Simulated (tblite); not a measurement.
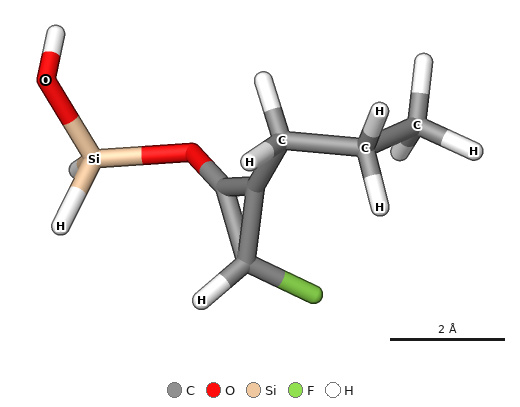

Figure 1. The input geometry (stick view, seen at a tilt). Bond lengths as drawn: C–C 1.34 to 1.51 Å, C–F 1.40 Å, C–H 1.08 to 1.14 Å, C–O 1.38 Å, H–O 0.99 Å, H–Si 1.48 to 1.49 Å and O–Si 1.70 to 1.75 Å.

Geometry relaxation, with input and output: C6H11FO2Si

The run: geometry relaxation of C6H11FO2Si. Method and program: GFN2-xTB geometry optimisation, gas phase (tblite 0.8.0).

It belongs to a series of runs on one base structure; here: H on C replaced by nPr.

The input
```
{"job": {"kind": "relax", "xc": "GFN2-xTB", "basis": "xTB"}, "charge": 0, "multiplicity": 1}
C     -2.872000     0.480400     0.628000
C     -2.497300     0.381600    -0.834400
C     -1.035300     0.602000    -1.091500
C     -0.137200    -0.338700    -0.414900
C      0.858400    -0.528800     0.458600
O      1.809700    -0.065300     1.346300
Si     3.503300    -0.059100     0.917500
O      4.045700     1.478500     0.419600
C      0.298700    -1.752000    -0.191900
F     -0.574900    -2.513700     0.600800
H     -2.203700    -0.125100     1.285100
H     -3.887900    -0.029500     0.699700
H     -2.977100     1.529300     0.973200
H     -2.821800    -0.617300    -1.180400
H     -3.089200     1.137500    -1.372700
H     -0.686200     1.627100    -0.847200
H     -0.863600     0.445600    -2.183000
H      3.788300    -1.031600    -0.173100
H      4.342900    -0.478200     2.058000
H      4.097700     2.143900     1.147400
H      0.892700    -2.269700    -0.936200
```

The first line tells a small driver script what to run in tblite; the rest is the geometry in Å.

Machine: 1 CPU thread, shared host.

Run as:
```bash
OMP_NUM_THREADS=1 python <driver script> task.json out
```

Output
```
step      E/eV     max force
  0    -899.38642    2.313
  1    -899.69640    1.752
  2    -899.86668    2.183
  3    -899.97564    0.946
  4    -900.02415    0.524
  5    -900.04803    0.540
  6    -900.07432    0.550
  7    -900.10379    0.436
  8    -900.12201    0.290
  9    -900.13238    0.244
 10    -900.14152    0.303
 11    -900.15227    0.322
 12    -900.16473    0.260
 13    -900.17469    0.238
 14    -900.18094    0.168
 15    -900.18558    0.169
 16    -900.19060    0.155
 17    -900.19503    0.146
 18    -900.19804    0.125
 19    -900.20039    0.145
 20    -900.20351    0.156
 21    -900.20858    0.220
 22    -900.21525    0.216
 23    -900.22130    0.161
 24    -900.22508    0.123
 25    -900.22757    0.136
 26    -900.23056    0.130
 27    -900.23401    0.134
 28    -900.23659    0.240
 29    -900.23857    0.093
 30    -900.24007    0.078
 31    -900.24201    0.090
 32    -900.24408    0.103
 33    -900.24693    0.119
 34    -900.24913    0.088
 35    -900.25056    0.068
 36    -900.25153    0.071
 37    -900.25238    0.070
 38    -900.25317    0.055
 39    -900.25396    0.062
 40    -900.25469    0.065
 41    -900.25537    0.064
 42    -900.25603    0.078
 43    -900.25673    0.056
 44    -900.25746    0.059
 45    -900.25821    0.058
 46    -900.25901    0.065
 47    -900.26010    0.078
 48    -900.26157    0.091
 49    -900.26335    0.117
 50    -900.26491    0.118
 51    -900.26647    0.122
 52    -900.26825    0.104
 53    -900.27240    0.252
 54    -900.27689    0.248
 55    -900.28225    0.329
 56    -900.28683    0.201
 57    -900.29245    0.168
 58    -900.29900    0.199
 59    -900.30480    0.164
 60    -900.31277    0.235
 61    -900.31928    0.275
 62    -900.32342    0.387
 63    -900.33371    0.223
 64    -900.34236    0.227
 65    -900.35049    0.164
 66    -900.35449    0.161
 67    -900.35978    0.166
 68    -900.36366    0.157
 69    -900.36679    0.142
 70    -900.36983    0.133
 71    -900.37328    0.111
 72    -900.37559    0.139
 73    -900.37765    0.092
 74    -900.37951    0.101
 75    -900.38099    0.089
 76    -900.38273    0.097
 77    -900.38406    0.098
 78    -900.38540    0.076
 79    -900.38688    0.084
 80    -900.38830    0.083
 81    -900.38931    0.062
 82    -900.38997    0.066
 83    -900.39055    0.059
 84    -900.39114    0.051
 85    -900.39165    0.046
 86    -900.39202    0.048
 87    -900.39236    0.044
 88    -900.39278    0.048
 89    -900.39330    0.064
 90    -900.39389    0.075
 91    -900.39457    0.064
 92    -900.39539    0.069
 93    -900.39635    0.069
 94    -900.39725    0.065
 95    -900.39798    0.056
 96    -900.39856    0.048
 97    -900.39904    0.041
 98    -900.39945    0.039
 99    -900.39981    0.043
100    -900.40014    0.048
101    -900.40043    0.037
102    -900.40065    0.031
103    -900.40081    0.031
104    -900.40094    0.026
105    -900.40110    0.027
106    -900.40129    0.036
107    -900.40145    0.035
108    -900.40155    0.026
109    -900.40162    0.020
110    -900.40170    0.019
111    -900.40185    0.025
112    -900.40196    0.023
113    -900.40206    0.019
114    -900.40214    0.017
115    -900.40221    0.017
116    -900.40226    0.016
117    -900.40231    0.015
118    -900.40237    0.013
119    -900.40242    0.019
120    -900.40248    0.018
121    -900.40254    0.018
122    -900.40260    0.016
123    -900.40266    0.017
124    -900.40273    0.020
125    -900.40279    0.017
126    -900.40286    0.018
127    -900.40293    0.017
128    -900.40301    0.025
129    -900.40309    0.023
130    -900.40318    0.022
131    -900.40330    0.023
132    -900.40347    0.029
133    -900.40372    0.044
134    -900.40400    0.044
135    -900.40426    0.049
136    -900.40446    0.053
137    -900.40471    0.033
138    -900.40495    0.027
139    -900.40508    0.023
140    -900.40519    0.023
141    -900.40530    0.027
142    -900.40545    0.032
143    -900.40559    0.026
144    -900.40567    0.021
145    -900.40571    0.023
146    -900.40576    0.023
147    -900.40584    0.024
148    -900.40589    0.027
149    -900.40593    0.013
150    -900.40595    0.010
151    -900.40598    0.012
152    -900.40600    0.013
153    -900.40602    0.012
154    -900.40603    0.008
```

Trajectory as extended XYZ (Å, eV, eV/Å), 5 of the 155 frames kept, from step=0 to step=154
```
21
Properties=species:S:1:pos:R:3:forces:R:3 step=0 energy=-899.38642
C    -2.8720    0.4804    0.6280   -1.3270  -0.8530   0.8840
C    -2.4973    0.3816   -0.8344   -0.8730  -0.0890   0.0800
C    -1.0353    0.6020   -1.0915    1.0670   0.2790  -1.1710
C    -0.1372   -0.3387   -0.4149    1.6360   0.0660   1.6340
C     0.8584   -0.5288    0.4586   -0.2310   0.6790   0.0540
O     1.8097   -0.0653    1.3463    0.5950  -0.6300  -2.0050
Si    3.5033   -0.0591    0.9175   -0.2320   0.7960  -0.2450
O     4.0457    1.4785    0.4196   -0.7910  -1.0020   1.6270
C     0.2987   -1.7520   -0.1919   -0.0110   0.9380   0.5150
F    -0.5749   -2.5137    0.6008    0.6050  -0.2980  -0.6050
H    -2.2037   -0.1251    1.2851   -0.3470   0.7500  -0.5350
H    -3.8879   -0.0295    0.6997    1.0060   0.8450   0.2630
H    -2.9771    1.5293    0.9732    0.2840  -0.8010  -0.0880
H    -2.8218   -0.6173   -1.1804    0.3790   0.3780  -0.0700
H    -3.0892    1.1375   -1.3727    0.2030  -0.2520  -0.0850
H    -0.6862    1.6271   -0.8472   -0.4100  -0.4310  -0.0140
H    -0.8636    0.4456   -2.1830   -0.0500   0.2270   0.3860
H     3.7883   -1.0316   -0.1731   -0.3310   0.6480   0.2300
H     4.3429   -0.4782    2.0580   -0.6020   0.2370  -0.0270
H     4.0977    2.1439    1.1474   -0.0820  -0.7960  -1.0750
H     0.8927   -2.2697   -0.9362   -0.4880  -0.6900   0.2440
21
Properties=species:S:1:pos:R:3:forces:R:3 step=38 energy=-900.25317
C    -2.8659    0.4431    0.6431   -0.0010  -0.0270  -0.0360
C    -2.5075    0.2647   -0.8262    0.0370   0.0210  -0.0350
C    -1.0547    0.6768   -1.0911    0.0230   0.0010   0.0010
C    -0.0906   -0.2317   -0.4430   -0.0500  -0.0120  -0.0010
C     0.9515   -0.4665    0.3143   -0.0040   0.0190  -0.0250
O     1.9611   -0.0367    1.0332   -0.0220   0.0000  -0.0460
Si    3.5959   -0.1267    0.9377   -0.0050  -0.0170   0.0150
O     4.1732    1.3382    0.5659    0.0300  -0.0210  -0.0100
C     0.2596   -1.6650   -0.2087   -0.0080   0.0110   0.0040
F    -0.5332   -2.4061    0.6711    0.0260  -0.0070  -0.0180
H    -2.2578   -0.2173    1.2558   -0.0100   0.0140   0.0270
H    -3.9135    0.2070    0.8134    0.0070  -0.0070   0.0080
H    -2.6862    1.4716    0.9527   -0.0230  -0.0320   0.0200
H    -2.6475   -0.7778   -1.1199    0.0150   0.0200   0.0350
H    -3.1634    0.8785   -1.4471   -0.0100   0.0160   0.0130
H    -0.8824    1.6878   -0.7128   -0.0120   0.0150  -0.0430
H    -0.8634    0.6784   -2.1698   -0.0190  -0.0310   0.0230
H     4.0387   -0.9422   -0.1770    0.0240  -0.0020   0.0020
H     3.9581   -0.5445    2.2818    0.0010  -0.0080   0.0200
H     3.8738    2.1367    0.9927    0.0010   0.0120   0.0120
H     0.6453   -2.3514   -0.9570    0.0000   0.0350   0.0350
21
Properties=species:S:1:pos:R:3:forces:R:3 step=77 energy=-900.38406
C    -2.8736    0.3609    0.7043    0.0290  -0.0330   0.0190
C    -2.6209    0.2004   -0.7897    0.0070  -0.0020   0.0430
C    -1.2206    0.6813   -1.1842   -0.0130   0.0100  -0.0140
C    -0.1244   -0.1043   -0.5829    0.0120   0.0100  -0.0180
C     1.0855   -0.1709   -0.0819   -0.0310  -0.0620   0.0330
O     2.2003    0.4017    0.2994   -0.0090   0.0280   0.0110
Si    3.5635   -0.2091    1.0023    0.0250  -0.0070   0.0410
O     4.5056    1.0942    1.1456    0.0140   0.0010  -0.0120
C     0.3826   -1.4617   -0.2237   -0.0040  -0.0110  -0.0140
F    -0.1043   -2.0875    0.9293   -0.0030   0.0770  -0.0610
H    -2.2013   -0.2808    1.2668    0.0440   0.0050   0.0260
H    -3.8946    0.0828    0.9588    0.0220   0.0310  -0.0450
H    -2.7044    1.3922    1.0120   -0.0380  -0.0450  -0.0130
H    -2.7336   -0.8489   -1.0723    0.0120   0.0280   0.0320
H    -3.3575    0.7806   -1.3527    0.0390  -0.0190   0.0210
H    -1.0819    1.7250   -0.8909   -0.0580   0.0250  -0.0010
H    -1.1299    0.6274   -2.2740    0.0400  -0.0210  -0.0280
H     4.2135   -1.1474    0.0980   -0.0200  -0.0120  -0.0160
H     3.2626   -0.7460    2.3221   -0.0460  -0.0030  -0.0290
H     4.1795    1.9697    0.9532   -0.0060   0.0070   0.0010
H     0.6449   -2.2428   -0.9306   -0.0170  -0.0060   0.0250
21
Properties=species:S:1:pos:R:3:forces:R:3 step=116 energy=-900.40226
C    -2.7889    0.3290    0.7264    0.0010   0.0040  -0.0060
C    -2.5920    0.1558   -0.7741    0.0000   0.0020   0.0000
C    -1.2434    0.7114   -1.2426   -0.0030   0.0000   0.0020
C    -0.1120   -0.0273   -0.6523   -0.0090  -0.0020   0.0040
C     1.0858   -0.0986   -0.1266    0.0060   0.0050   0.0050
O     2.2033    0.4601    0.2690    0.0110  -0.0070   0.0030
Si    3.5054   -0.2302    1.0201   -0.0040   0.0020  -0.0080
O     4.5310    1.0064    1.1757    0.0020  -0.0080  -0.0060
C     0.3644   -1.3802   -0.2413   -0.0050  -0.0050   0.0000
F    -0.1525   -1.9476    0.9285    0.0030  -0.0020  -0.0060
H    -2.0269   -0.2182    1.2748   -0.0080   0.0080   0.0010
H    -3.7641   -0.0482    1.0251    0.0090   0.0030   0.0050
H    -2.7266    1.3803    1.0011    0.0010  -0.0050   0.0050
H    -2.6459   -0.9048   -1.0269   -0.0050   0.0070   0.0030
H    -3.3904    0.6738   -1.3105    0.0080  -0.0110  -0.0080
H    -1.1559    1.7676   -0.9761   -0.0070   0.0040   0.0020
H    -1.1806    0.6321   -2.3334   -0.0070  -0.0010   0.0000
H     4.1132   -1.2151    0.1357    0.0030   0.0000   0.0130
H     3.1004   -0.7402    2.3224   -0.0050   0.0020  -0.0060
H     4.2510    1.9060    1.0252   -0.0020   0.0060   0.0050
H     0.6160   -2.1950   -0.9111    0.0120  -0.0020  -0.0070
21
Properties=species:S:1:pos:R:3:forces:R:3 step=154 energy=-900.40603
C    -2.7771    0.3647    0.7501    0.0010  -0.0020   0.0020
C    -2.5956    0.1335   -0.7443    0.0020   0.0020   0.0030
C    -1.2659    0.7004   -1.2522    0.0010   0.0000   0.0000
C    -0.1140   -0.0283   -0.6901    0.0020   0.0010  -0.0020
C     1.0895   -0.0976   -0.1771   -0.0010  -0.0030  -0.0010
O     2.2068    0.4578    0.2234   -0.0080   0.0020   0.0010
Si    3.4755   -0.2203    1.0372    0.0000   0.0010   0.0040
O     4.5639    0.9682    1.1018    0.0020  -0.0030  -0.0010
C     0.3856   -1.3860   -0.3254    0.0030  -0.0020  -0.0010
F    -0.1140   -1.9962    0.8300   -0.0010  -0.0020   0.0020
H    -1.9833   -0.1259    1.3075   -0.0040  -0.0020  -0.0010
H    -3.7301   -0.0404    1.0819    0.0060   0.0030   0.0050
H    -2.7559    1.4282    0.9801    0.0040  -0.0040  -0.0030
H    -2.6268   -0.9379   -0.9506    0.0010   0.0030  -0.0040
H    -3.4128    0.6073   -1.2925    0.0000   0.0020   0.0020
H    -1.1821    1.7586   -0.9924   -0.0020  -0.0020  -0.0060
H    -1.2323    0.6148   -2.3438   -0.0030   0.0010   0.0010
H     4.0975   -1.2707    0.2490    0.0010   0.0000   0.0020
H     3.0073   -0.6222    2.3577   -0.0020  -0.0030   0.0000
H     4.3084    1.8839    1.1807   -0.0010   0.0070  -0.0010
H     0.6466   -2.1751   -1.0221   -0.0010  -0.0010  -0.0010
```

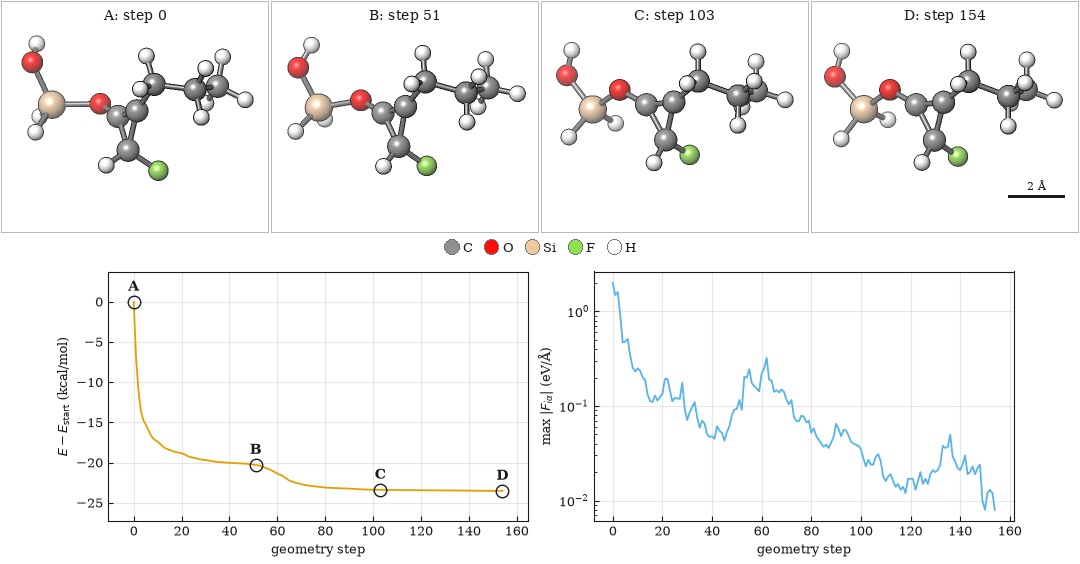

Figure 2. Frames of the relaxation (ball-and-stick view, seen at a tilt) above the curves, on which the letters mark them (steps are counted from 0).

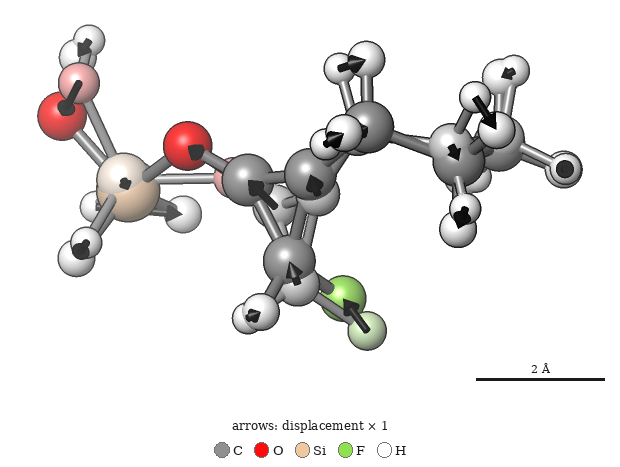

Figure 3. Start (faint) and end (solid) with the displacements as black arrows, at true length (ball-and-stick view, seen at a tilt). The two geometries are laid on each other by the best rigid fit. Over 154 geometry steps the energy falls by 23.5 kcal/mol. The largest force component goes from 2 to 0.008 eV/Å. The atom that moves furthest after the best rigid fit is H19 (1.38 Å). By element the largest moves are H 1.38 Å, O 1.30 Å, C 0.80 Å, F 0.73 Å, Si 0.21 Å. Among the contacts that change: O6–Si7 1.747 → 1.653 Å, Si7–O8 1.705 → 1.613 Å, C5–O6 1.381 → 1.310 Å, C1–H12 1.139 → 1.087 Å. Among the angles that change: F10–C9–H21 118.0° → 107.4°, H18–Si7–H19 105.8° → 115.4°, O6–Si7–O8 112.5° → 103.6°. (Atoms are counted from 1 in the order of the input.)

Key numbers

```tsv
quantity	value
outcome	converged
total energy	−900.4060 eV
wall time	1.4 s
peak memory	0.18 GiB
```

Hardware used: one thread of Arm Neoverse V1. The machine was shared with other jobs.
